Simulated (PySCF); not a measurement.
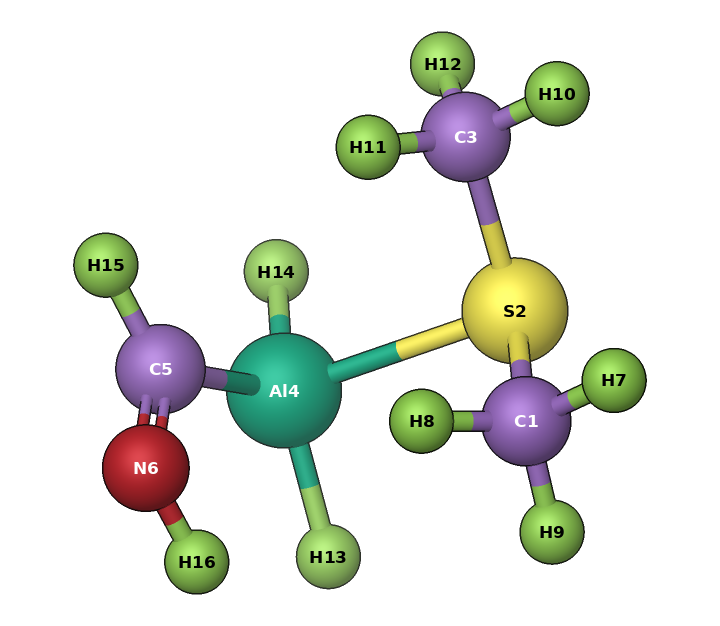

The geometry was computed by an optimisation with PBE0-D3(BJ)/def2-SVP. No frequency run is at hand to confirm it as a minimum. Properties computed with B3LYP/pcJ-1 indirect spin-spin coupling, non-relativistic, gas phase (PySCF 2.14.0). Isotopes: 27Al, 13C, 1H, 15N, 33S.

Give the spin–spin coupling constants of these pairs, with the number of bonds between them: C5/N6, N6/H16, Al4/N6, N6/H15, N6/H13, N6/H14.

```json
{"pair": "C5, N6", "bonds apart": "1", "J (Hz)": "3.4"}
{"pair": "N6, H16", "bonds apart": "1", "J (Hz)": "−41.8"}
{"pair": "Al4, N6", "bonds apart": "2", "J (Hz)": "0.8"}
{"pair": "N6, H15", "bonds apart": "2", "J (Hz)": "−10.1"}
{"pair": "N6, H13", "bonds apart": "3", "J (Hz)": "−1.3"}
{"pair": "N6, H14", "bonds apart": "3", "J (Hz)": "0.6"}
```

Time and hardware: the B3LYP/pcJ-1 indirect spin-spin coupling run behind this (16 atoms in its input) needed 76 s (wall time) on one thread of Arm Neoverse V1, with a peak memory of 1.1 GiB. The host was shared with other jobs.
